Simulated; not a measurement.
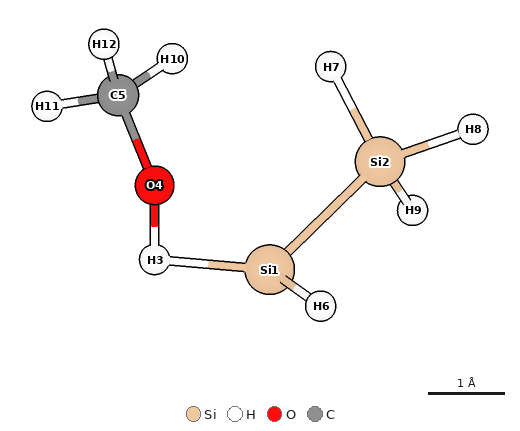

CH₈OSi₂, before the constrained relaxation. The picture is a ball-and-stick view, seen at a tilt.

The reaction that was planned forms Si1–H3, Si1–O4 and breaks H3–O4 (atoms numbered from 1 in input order).

Theory: RKS PBE0-D4/def2-SVP.

The input:
```yaml
crystal:
  periodic: [false, false, false]
  atoms:
    - {symbol: Si, position_ang: [-1.366100, -0.602200, 0.272800]}
    - {symbol: Si, position_ang: [0.435000, -2.015500, 0.101400]}
    - {symbol: H, position_ang: [-1.603500, 0.837600, -0.286100]}
    - {symbol: O, position_ang: [-0.717200, 1.507700, 0.360700]}
    - {symbol: C, position_ang: [0.374100, 1.911200, -0.383200]}
    - {symbol: H, position_ang: [-1.784400, -0.608000, 1.692500]}
    - {symbol: H, position_ang: [1.543000, -1.401600, -0.647400]}
    - {symbol: H, position_ang: [1.070300, -2.549800, 1.315600]}
    - {symbol: H, position_ang: [0.007300, -3.180500, -0.682800]}
    - {symbol: H, position_ang: [1.059100, 1.081300, -0.590200]}
    - {symbol: H, position_ang: [0.063900, 2.351200, -1.338800]}
    - {symbol: H, position_ang: [0.918600, 2.668600, 0.185700]}
basis:
  gaussian: {orbitals: def2-SVP}
hamiltonian: {xc: pbe0, dispersion: d4}
relax: {f_tol: 0.08, max_steps: 120, escape_saddle: false, constraints: [{distance: [0, 2]}, {distance: [0, 3]}, {distance: [2, 3]}]}
```

Q: Where does the constrained relaxation end?

A: The optimiser took 4 steps. H6 moves most after the best rigid fit: 0.16 Å. Largest moves by element: H 0.16 Å, Si 0.10 Å, O 0.07 Å, C 0.06 Å. Some distances before and after: Si1–Si2 2.296 → 2.368 Å, Si1–H6 1.480 → 1.507 Å, Si2–H7 1.471 → 1.498 Å, O4–C5 1.381 → 1.407 Å. Bond angles that change, for instance: H3–Si1–H6 107.7° → 115.4°, Si2–Si1–H3 131.3° → 124.1°, Si1–Si2–H8 120.1° → 114.8°. The run took of the order of 22 core-seconds on a shared host.

Final geometry:

```xyz
12

Si   -1.4601   -0.5867    0.2882
Si    0.4544   -1.9643    0.0818
H    -1.5658    0.8602   -0.2923
O    -0.6897    1.4798    0.4158
C     0.3995    1.8568   -0.3904
H    -1.8686   -0.7363    1.7306
H     1.5169   -1.2679   -0.7118
H     1.0447   -2.4192    1.3797
H     0.0324   -3.1764   -0.6955
H     1.0837    1.0242   -0.6358
H     0.0720    2.3198   -1.3390
H     0.9806    2.6101    0.1689
```

After the run, drawn alike:

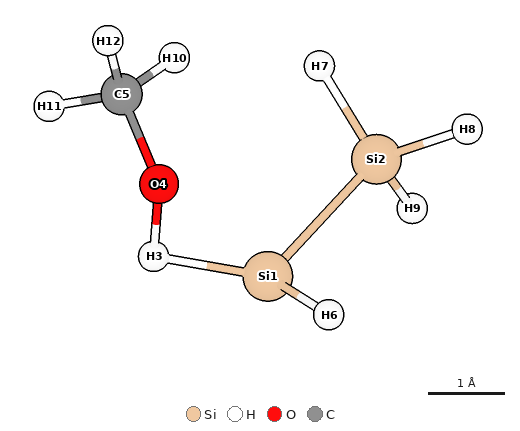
